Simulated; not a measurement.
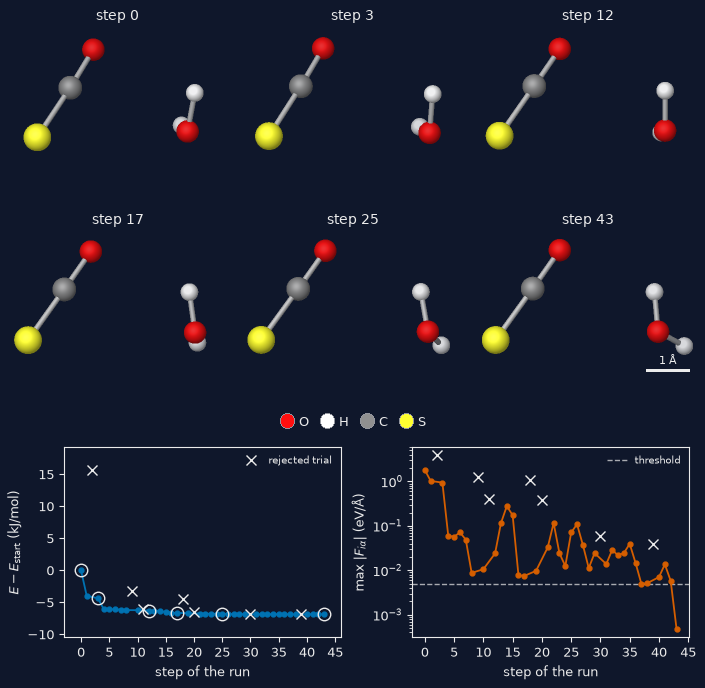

Frames of a relaxation of CH2O2S, marked on the history of the run. The picture is a ball-and-stick view, seen at a tilt.

Theory: RKS PBE0-D4/def2-TZVP. (force threshold 0.005 eV/Å; at most 200 steps)

Question: Describe the path.

Answer: The energy falls by 6.86 kJ/mol in 36 accepted moves (43 points after the start). Largest force component: 1.8 eV/Å at the start, 0.00048 eV/Å at the end. The line search rejected the trial steps at points 2, 9, 11, 18, 20, 30, 39 of the run, counted from 0. The forces were under the threshold at step 37 (counted from 0), but the run went on from there. An H atom moves most after the best rigid fit: 0.89 Å. Largest moves by element: H 0.89 Å, O 0.40 Å, S 0.30 Å, C 0.26 Å. Among the contacts that change: C–O 1.176 → 1.155 Å, C–S 1.571 → 1.554 Å, H–O 0.975 → 0.960 Å. Bond angles that change, for instance: H–O–H 101.4° → 105.4°. From step 0 to 3: an O atom moves most (0.17 Å), energy −4.37 kJ/mol. From step 3 to 12: an H atom moves most (0.20 Å), energy −1.91 kJ/mol. From step 12 to 17: an H atom moves most (0.23 Å), energy −0.36 kJ/mol. From step 17 to 25: an H atom moves most (0.22 Å), energy −0.17 kJ/mol. From step 25 to 43: an H atom moves most (0.21 Å), energy −0.06 kJ/mol.

| step | E − E(0), kJ/mol | largest force component, eV/Å | note |
| --- | --- | --- | --- |
| 0 | 0.00 | 1.8156 |  |
| 1 | -3.94 | 1.0269 |  |
| 2 | 15.70 | 3.8564 | rejected |
| 3 | -4.37 | 0.9432 |  |
| 4 | -6.02 | 0.0608 |  |
| 5 | -6.05 | 0.0566 |  |
| 6 | -6.10 | 0.0719 |  |
| 7 | -6.12 | 0.0490 |  |
| 8 | -6.20 | 0.0088 |  |
| 9 | -3.20 | 1.2596 | rejected |
| 10 | -6.21 | 0.0106 |  |
| 12 | -6.28 | 0.0240 |  |
| 13 | -6.33 | 0.1148 |  |
| 15 | -6.51 | 0.1746 |  |
| 17 | -6.63 | 0.0075 |  |
| 19 | -6.69 | 0.0097 |  |
| 20 | -6.52 | 0.3770 | rejected |
| 22 | -6.75 | 0.1163 |  |
| 24 | -6.78 | 0.0125 |  |
| 26 | -6.80 | 0.1089 |  |
| 27 | -6.83 | 0.0374 |  |
| 29 | -6.84 | 0.0244 |  |
| 31 | -6.85 | 0.0139 |  |
| 33 | -6.85 | 0.0218 |  |
| 34 | -6.85 | 0.0245 |  |
| 36 | -6.86 | 0.0147 |  |
| 38 | -6.86 | 0.0052 |  |
| 40 | -6.86 | 0.0071 |  |
| 41 | -6.86 | 0.0137 |  |
| 43 | -6.86 | 0.0005 |  |

Limits of the set-up: the start holds two separate molecules, 2.7 Å apart at their closest, whose relative position is a soft coordinate.

Cost: the PBE0-D4/def2-TZVP relaxation behind this (6 atoms in its input) needed 38 s (wall time) on 4 threads of Arm Neoverse V2. The command was `dft run in.yaml --threads 4 --pin off --events-out ev --progress --plain --max-ram 9574MiB`. The host was shared, and the program was a development build.
